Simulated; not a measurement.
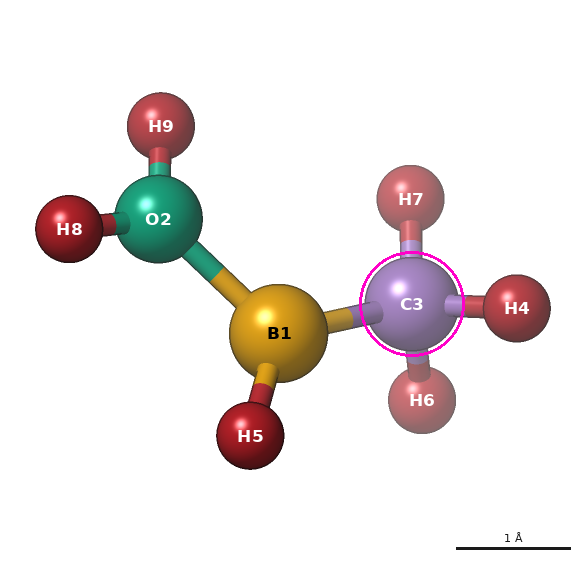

Orthographic view. Depth is shown by fading: the farther an atom, the more it takes the colour of the background. Charge +1, singlet. Computed geometry: PBE0-D4/def2-TZVP optimisation. No frequency run is at hand to confirm it as a minimum.

Which atoms are bonded to the circled atom?

The circled atom is C3; it is bonded to B1, H4, H6, H7.

Of B1 and C3, which is nearer the viewer?

B1; the bond to C3 points away from the viewer, so it looks shorter than its 1.52 Å.

What is the shortest path along bonds from the circled atom to H9?

C3–B1–O2–H9, 3 bonds; through space the two are 2.75 Å apart.

Run time: the PBE0-D4/def2-TZVP run behind this (9 atoms in its input) took 58 s of wall time on 2 threads of Arm Neoverse V2. The host was shared, and the program was a development build.
